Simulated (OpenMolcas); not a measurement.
# Re⁵⁺ with 3 ligands (chloride): CASSCF and CASPT2 levels and susceptibility

Aim: the ligand-field states of Re⁵⁺ in this surrounding, its lowest levels with spin-orbit coupling and its magnetic susceptibility.

The numbers are computed with OpenMolcas 26.06 (state-averaged CASSCF and CASPT2, spin-orbit coupling by RASSI with atomic mean-field integrals), except any that are marked as measured or tabulated.

## Step 1: The atom as given

* Species: Re⁵⁺ (rhenium, Z = 75, 70 electrons)
* Basis: ANO-RCC-VDZP [7s6p4d2f1g], 122 functions with the ligands
* Scalar Hamiltonian: DKH2, point nucleus
* Inactive shells: 1s 2s 2p 3s 3p 3d 4s 4p 4d 4f 5s 5p of the metal, and all ligand shells
* Active space: 2 electrons in 5 orbitals (5d)
* Some configurations of this space: 5d²
* Orbitals: optimised for each spin and parity, averaged over all roots

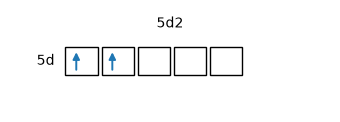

Occupation of the outer shells (arrows by Hund's rule).

Re⁵⁺ is taken with 3 ligands (chloride) in trigonal planar coordination (D3h) at 2.01 Å. Ligand basis ANO-RCC-VDZP. The distances are assumed, not relaxed.

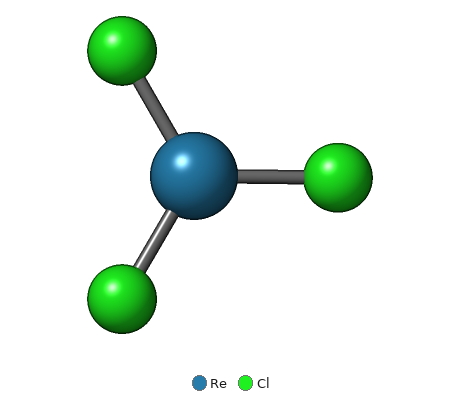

The cluster treated with basis functions (rhenium blue, chlorine green).

```xyz
4

Re    0.0000    0.0000    0.0000
Cl    2.0100    0.0000    0.0000
Cl   -1.0050    1.7407    0.0000
Cl   -1.0050   -1.7407    0.0000
```

The work runs as a chain of OpenMolcas steps in one folder; each step below is one input file. Labels, J, g values, rates, χT and fits are worked out afterwards by a script from the matrices that RASSI stores.

## Step 2: One- and two-electron integrals

Contents of a.inp:

```
&GATEWAY
Coord
4

Re 0.0 0.0 0.0
Cl 2.010000 0.000000 0.000000
Cl -1.005000 1.740711 0.000000
Cl -1.005000 -1.740711 0.000000
Basis=Re.ANO-RCC-VDZP,Cl.ANO-RCC-VDZP
Group=NoSym
NoMove
AngMom=0.0 0.0 0.0
AMFI
RICD
&SEWARD
```

Command:

```
> OMP_NUM_THREADS=1 MOLCAS_MEM=2457 MOLCAS_PROJECT=a pymolcas a.inp > a.log
```

Standard output:

```text
Basis set label: RE.ANO-RCC...7S6P4D2F1G.

      Electronic valence basis set:
      ------------------
      Associated Effective Charge  75.000000 au
      Associated Actual Charge     75.000000 au
      Nuclear Model: Point charge

      Shell  nPrim  nBasis  Cartesian Spherical Contaminant
         s      24       7        X
         p      21       6        X
         d      15       4                 X
         f      11       2                 X
         g       4       1                 X
                  Relativistic Douglas-Kroll-Hess integrals:
                    - DKH order of Hamiltonian: 2
                    - DKH order of Properties : 0
                  Atomic mean-field integrals
```

## Step 3: CASSCF: triplets, 10 roots

Contents of a.inp:

```
&RASSCF
FileOrb=start.orb
Symmetry=1
Spin=3
nActEl=2 0 0
Inactive=61
Ras2=5
CIRoot=10 10 1
SDav=10
CIMx=300
Iter=150 100
PrWF=0.3
OrbListing=Nothing
MaxOrb=0
LevShft=1.0
>>> COPY $Project.JobIph JOB001
```

Command:

```
> OMP_NUM_THREADS=1 MOLCAS_MEM=2457 MOLCAS_PROJECT=a pymolcas a.inp > a.log
```

start.orb holds start orbitals that the driver prepared beforehand, or those of the step before.

Standard output, shortened:

```text
[...]
      Number of active orbitals                  5
[...]
      Spin quantum number                      1.0
[...]
      Active orbitals                            5
[...]
      Number of CSFs                            10
      Number of root(s) required                10
[...]
      Convergence after 19 iterations
[...]
      Natural orbitals and occupation numbers for root  1
      sym 1:   0.004798   0.004798   0.995202   0.995202  -0.000000
      Natural orbitals and occupation numbers for root  2
      sym 1:   0.004798   0.995202   0.995202   0.004798   0.000000
      Natural orbitals and occupation numbers for root  3
      sym 1:   0.001535   0.998465  -0.000000   0.998465   0.001535
::    RASSCF root number  1 Total energy: -18058.53427944
::    RASSCF root number  2 Total energy: -18058.53427944
::    RASSCF root number  3 Total energy: -18058.49462086
[...]
::    RASSCF root number  7 Total energy: -18058.38612868
::    RASSCF root number  8 Total energy: -18058.37808894
::    RASSCF root number  9 Total energy: -18058.37808894
::    RASSCF root number 10 Total energy: -18058.27638800
```

## Step 4: CASSCF: singlets, 15 roots

Contents of a.inp:

```
&RASSCF
FileOrb=start.orb
Symmetry=1
Spin=1
nActEl=2 0 0
Inactive=61
Ras2=5
CIRoot=15 15 1
SDav=15
CIMx=300
Iter=150 100
PrWF=0.3
OrbListing=Nothing
MaxOrb=0
LevShft=1.0
>>> COPY $Project.JobIph JOB002
```

Standard output, shortened:

```text
[...]
      Number of active orbitals                  5
[...]
      Spin quantum number                      0.0
[...]
      Active orbitals                            5
[...]
      Number of CSFs                            15
      Number of root(s) required                15
[...]
      Convergence after 13 iterations
[...]
      Natural orbitals and occupation numbers for root  1
      sym 1:   0.001248   0.032184   1.933137   0.032184   0.001248
      Natural orbitals and occupation numbers for root  2
      sym 1:   0.000015   0.000015   0.999985   0.999985  -0.000000
      Natural orbitals and occupation numbers for root  3
      sym 1:   0.000015   0.999985   0.999985   0.000015  -0.000000
::    RASSCF root number  1 Total energy: -18058.51704673
::    RASSCF root number  2 Total energy: -18058.50317051
::    RASSCF root number  3 Total energy: -18058.50317051
[...]
::    RASSCF root number 12 Total energy: -18058.35610260
::    RASSCF root number 13 Total energy: -18058.26082911
::    RASSCF root number 14 Total energy: -18058.26082911
::    RASSCF root number 15 Total energy: -18058.23999988
```

## Step 5: RASSI: spin-orbit coupling between the states

Contents of a.inp:

```
&RASSI
NrOfJobIphs=2 10 15
1 2 3 4 5 6 7 8 9 10
1 2 3 4 5 6 7 8 9 10 11 12 13 14 15
IphNames
JOB001
JOB002
EJob
SpinOrbit
DIPRint=1.0
SOCoupling=1000.0
Subsets=2
Property=9
'ANGMOM' 1 'ANGMOM' 2 'ANGMOM' 3 'MLTPL  1' 1 'MLTPL  1' 2 'MLTPL  1' 3
'AMFI' 1 'AMFI' 2 'AMFI' 3
SOProperty=3
'ANGMOM' 1 'ANGMOM' 2 'ANGMOM' 3
```

Standard output:

```text
SPIN-FREE ENERGIES:
  (Shifted by EMIN (a.u.) =     -18058.5342794399)

 SF State       Relative EMIN(au)   Rel lowest level(eV)    D:o, cm**(-1)

     1             0.0000000000        0.0000000000              0.0000
     2             0.0000000000        0.0000000000              0.0000
    11             0.0172327147        0.4689260567           3782.1437
    12             0.0311089250        0.8465169727           6827.6198
    13             0.0311089268        0.8465170234           6827.6202
     3             0.0396585782        1.0791648886           8704.0518
     4             0.0754194172        2.0522668931          16552.6488
     5             0.0754194226        2.0522670392          16552.6500
    14             0.0763827110        2.0784794508          16764.0673
    15             0.0763827134        2.0784795180          16764.0679
    16             0.1015489103        2.7632866221          22287.4097
    17             0.1015489147        2.7632867401          22287.4106
    18             0.1229269880        3.3450137515          26979.3554
     6             0.1441460899        3.9224149279          31636.4099
     7             0.1481507596        4.0313875431          32515.3334
     8             0.1561905008        4.2501600451          34279.8526
     9             0.1561905014        4.2501600618          34279.8527
    19             0.1695076713        4.6125387152          37202.6337
    20             0.1695076726        4.6125387518          37202.6340
    21             0.1776041909        4.8328562369          38979.6143
    22             0.1781768439        4.8484389192          39105.2971
    10             0.2578914437        7.0175836853          56600.6295
    23             0.2734503341        7.4409626590          60015.4113
    24             0.2734503341        7.4409626590          60015.4113
    25             0.2942795560        8.0077546623          64586.8971
     Dipole printing threshold changed to   1.00000000E+00

++ Dipole transition strengths (spin-free states):
   -----------------------------------------------
     for osc. strength at least  1.00000000E+00

  ( Max oscillator strength is only    9.2185210390976595E-003 )
--
Eigenvalues of complex Hamiltonian:
   -----------------------------------
  (Shifted by EMIN (a.u.) =     -18058.5342794399)

 SO State       Relative EMIN(au)   Rel lowest level(eV)    D:o, cm**(-1)

     1            -0.0177407397        0.0000000000              0.0000
     2            -0.0053982955        0.3358550179           2708.8534
     3            -0.0035324411        0.3866275022           3118.3611
     4            -0.0035324411        0.3866275023           3118.3611
     5             0.0014858371        0.5231818070           4219.7459
     6             0.0014858371        0.5231818080           4219.7459
     7             0.0214647665        1.0668361736           8604.6140
     8             0.0241674813        1.1403807886           9197.7914
     9             0.0241674826        1.1403808249           9197.7916
    10             0.0444326844        1.6918250585          13645.4893
    11             0.0466451995        1.7520306610          14131.0803
    12             0.0466451999        1.7520306728          14131.0804
    13             0.0704015549        2.3984740223          19344.9976
    14             0.0704015549        2.3984740243          19344.9976
    15             0.0719853886        2.4415723351          19692.6089
    16             0.0719853915        2.4415724120          19692.6096
    17             0.0774450943        2.5901384943          20890.8758
    18             0.0774450946        2.5901385025          20890.8759
    19             0.0790562279        2.6339796737          21244.4788
    20             0.0791259985        2.6358782288          21259.7917
    21             0.1009026706        3.2284516648          26039.2188
    22             0.1009026745        3.2284517708          26039.2196
    23             0.1221555292        3.8067714078          30703.6820
    24             0.1389907803        4.2648819279          34398.5926
    25             0.1389907805        4.2648819345          34398.5926
    26             0.1454113208        4.4395937352          35807.7383
    27             0.1493338696        4.5463317265          36668.6383
    28             0.1523178240        4.6275292632          37323.5406
    29             0.1523178242        4.6275292684          37323.5406
    30             0.1557733171        4.7215580202          38081.9337
    31             0.1567289759        4.7475628206          38291.6765
    32             0.1567289759        4.7475628208          38291.6765
    33             0.1576579026        4.7728402034          38495.5524
    34             0.1592178362        4.8152881580          38837.9182
    35             0.1592178364        4.8152881653          38837.9183
    36             0.1748153785        5.2397189082          42261.1831
    37             0.1748153794        5.2397189325          42261.1833
    38             0.1785299817        5.3407984103          43076.4442
    39             0.1790902844        5.3560450239          43199.4165
    40             0.2562711723        7.4562439727          60138.6634
    41             0.2591460627        7.5344737283          60769.6289
Weights of the five most important spin-orbit-free states for each spin-orbit state.

 SO State  Total energy (au)           Spin-free states, spin, and weights
 -------------------------------------------------------------------------------------------------------
    1        -0.017741       1 1.0  0.3934    2 1.0  0.3934   11 0.0  0.1494    3 1.0  0.0515   18 0.0  0.0123
    2        -0.005398       2 1.0  0.5000    1 1.0  0.5000    8 1.0  0.0000    9 1.0  0.0000    6 1.0  0.0000
    3        -0.003532       2 1.0  0.9362    3 1.0  0.0462    4 1.0  0.0056    5 1.0  0.0056   12 0.0  0.0048
    4        -0.003532       1 1.0  0.9362    3 1.0  0.0462    4 1.0  0.0056    5 1.0  0.0056   13 0.0  0.0048
    5         0.001486       2 1.0  0.4733    1 1.0  0.4733   14 0.0  0.0385    5 1.0  0.0141    6 1.0  0.0004
    6         0.001486       1 1.0  0.4733    2 1.0  0.4733   15 0.0  0.0385    4 1.0  0.0141    6 1.0  0.0004
    7         0.021465      11 0.0  0.7810    3 1.0  0.1333    2 1.0  0.0397    1 1.0  0.0397   18 0.0  0.0061
    8         0.024167      12 0.0  0.7280    3 1.0  0.2453    4 1.0  0.0098    5 1.0  0.0098    2 1.0  0.0040
    9         0.024167      13 0.0  0.7280    3 1.0  0.2453    4 1.0  0.0098    5 1.0  0.0098    1 1.0  0.0040
   10         0.044433       3 1.0  0.8008   11 0.0  0.0693    1 1.0  0.0611    2 1.0  0.0611    9 1.0  0.0028
   11         0.046645       3 1.0  0.6977   12 0.0  0.2222    2 1.0  0.0388    4 1.0  0.0188    5 1.0  0.0188
   12         0.046645       3 1.0  0.6977   13 0.0  0.2222    1 1.0  0.0388    4 1.0  0.0188    5 1.0  0.0188
```

Time for these steps: 44 s (1 thread of Arm Neoverse V1, shared host).

Spin-free states, with their symmetry labels:

```tsv
state	degeneracy	E (cm-1)
3E	2	0
singlet	1	3782
1E	2	6828
triplet	1	8704
3E	2	16553
1E	2	16764
1E	2	22287
singlet	1	26979
triplet	1	31636
triplet	1	32515
3E	2	34280
1E	2	37203
singlet	1	38980
singlet	1	39105
triplet	1	56601
1E	2	60015
singlet	1	64587
```

With spin-orbit coupling:

```tsv
E (cm-1)	Degeneracy	2S+1	g
0.0	1	3	
2709	1	3	
3118	2	3	0.00 0.00 1.00
4220	2	3	0.00 0.00 4.71
8605	1	1	
9198	2	1	0.00 0.00 1.56
13645	1	3	
14131	2	3	0.00 0.00 2.88
19345	2	3	0.00 0.00 3.55
19693	2	3	0.00 0.00 0.28
20891	2	1	0.00 0.00 1.13
21244	1	3	
21260	1	3	
26039	2	1	0.00 0.00 0.48
30704	1	1	
34399	2	3	0.00 0.00 2.82
35808	1	3	
36669	1	3	
37324	2	3	0.00 0.00 0.92
38082	1	3	
38292	2	3	0.00 0.00 4.91
38496	1	3	
38838	2	3	0.00 0.00 3.00
42261	2	1	0.00 0.00 0.86
```

Labels of spin-orbit levels are those of the rotation subgroup (D3 for D3h). Principal g values are given for doublets only; a zero marks a field direction without first-order Zeeman splitting.

Powder χT (cm³ K/mol): 0.00 at 2 K, 0.00 at 5 K, 0.00 at 10 K, 0.00 at 20 K, 0.01 at 50 K, 0.02 at 100 K, 0.04 at 150 K, 0.05 at 200 K, 0.06 at 250 K, 0.07 at 300 K.

The orbitals of the open shell are 50 to 76 % metal; the Mulliken charge of the metal is +1.12 e.

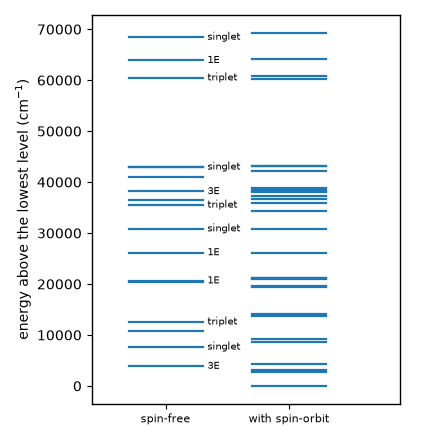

The states in the field without (left) and with (right) spin-orbit coupling.

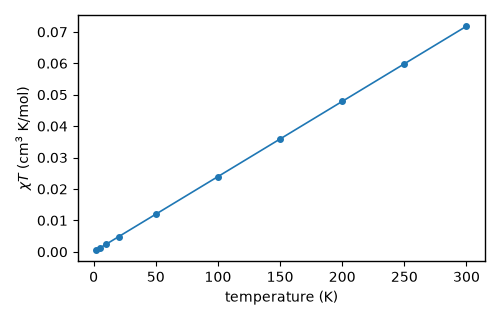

χT against temperature.

## Step 6: CASPT2: IPEA 0.25, imaginary shift 0.1 (39 orbitals frozen, the lowest in energy)

Contents of a.inp:

```
>>> COPY JOB001 $Project.JobIph
&CASPT2
Multistate=10 1 2 3 4 5 6 7 8 9 10
NoMult
Frozen=39
IPEA=0.25
Imaginary=0.1
MaxIter=60
WThr=0.0 0.3 0.05
PrWF=0.5
NoMix
>>> COPY JOB002 $Project.JobIph
&CASPT2
Multistate=15 1 2 3 4 5 6 7 8 9 10 11 12 13 14 15
NoMult
Frozen=39
IPEA=0.25
Imaginary=0.1
MaxIter=60
WThr=0.0 0.3 0.05
PrWF=0.5
NoMix
```

Standard output, shortened:

```text
[...]
      Active orbitals                            5
[...]
      E2 (Variational):          -1.4187212271
      Total energy:          -18059.9530006670
[...]
::    CASPT2 Root  1     Total energy: -18059.95300067
::    CASPT2 Root  2     Total energy: -18059.95302490
[...]
::    CASPT2 Root 12     Total energy: -18059.76853601
::    CASPT2 Root 13     Total energy: -18059.67540216
::    CASPT2 Root 14     Total energy: -18059.67555622
::    CASPT2 Root 15     Total energy: -18059.66286926
```

This run: 1.9 min of run time, 1 thread of Arm Neoverse V1, shared host.

SS-CASPT2: lowest energy less the reference's lowest, -1.4417 hartree; reference weights 0.697 to 0.725.

States without spin-orbit coupling:

```tsv
state	degeneracy	E (cm-1)
singlet	1	0
3E	2	5031
1E	2	9827
3E	2	20634
triplet	1	22713
1E	2	23473
1E	2	24815
singlet	1	31429
triplet	1	41371
triplet	1	41544
3E	2	42488
1E	2	43915
singlet	1	45519
singlet	1	46559
triplet	1	64367
1E	2	65943
singlet	1	68711
```

With spin-orbit coupling:

```tsv
E (cm-1)	Degeneracy	2S+1	g
0	1	1	
6040	1	3	
6620	2	3	0.00 0.00 0.89
7220	1	3	
7600	2	3	0.00 0.00 4.72
11500	2	1	0.00 0.00 0.82
21700	2	3	0.00 0.00 3.66
22370	2	3	0.00 0.00 0.10
23730	1	3	
23730	1	3	
24980	1	3	
25290	2	3	0.00 0.00 3.78
25690	2	1	0.00 0.00 1.27
27050	2	1	0.00 0.00 0.53
33830	1	1	
41940	2	3	0.00 0.00 2.87
43430	2	3	0.00 0.00 0.88
43760	1	3	
43930	1	3	
44590	1	3	
44790	1	3	
45210	2	3	0.00 0.00 3.05
45900	2	3	0.00 0.00 4.92
47680	2	1	0.00 0.00 0.85
```

Powder χT (cm³ K/mol): 0.00 at 2 K, 0.00 at 5 K, 0.00 at 10 K, 0.00 at 20 K, 0.00 at 50 K, 0.01 at 100 K, 0.01 at 150 K, 0.02 at 200 K, 0.02 at 250 K, 0.03 at 300 K.

## Step 7: The methods side by side

A. CASSCF
B. SS-CASPT2, IPEA 0.25, imaginary shift 0.1 (39 orbitals frozen, the lowest in energy)

```tsv
method	ground state	first state of that spin (cm-1)	first gap with spin-orbit (cm-1)	χT at 300 K
A	3E	triplet 8704	2708.9	0.07
B	singlet	1E 9827	6040.3	0.03
```

## Step 8: What came out

| quantity | value |
| --- | --- |
| method | SS-CASPT2, IPEA 0.25, imaginary shift 0.1 (39 orbitals frozen, the lowest in energy) |
| spin-free ground state | singlet, 1-fold in its orbital part |
| first state of the same spin within the active space | 1E at 9830 cm⁻¹ |
| lowest level | 1-fold |
| next level | 6040.3 cm⁻¹ |
| χT at 300 K | 0.03 cm³ K/mol |
| effective moment at 300 K | 0.47 μB |

Cost by method:

```tsv
method	time of its own steps	time with the reference
A. CASSCF	44 s	44 s
B. SS-CASPT2, IPEA 0.25, imaginary shift 0.1 (39 orbitals frozen, the lowest in energy)	1.9 min	2.6 min
```

Times are of one thread on a shared host.

The spin-free ground state (singlet) is 1-fold and has less than the highest spin computed. CASPT2 does not keep the components of a term degenerate, and the means are used. The frozen orbitals are chosen by energy, so an outer shell of the metal can be frozen while a deeper shell elsewhere is correlated. The bonds are covalent and no ligand orbital is active, so the numbers are rough.
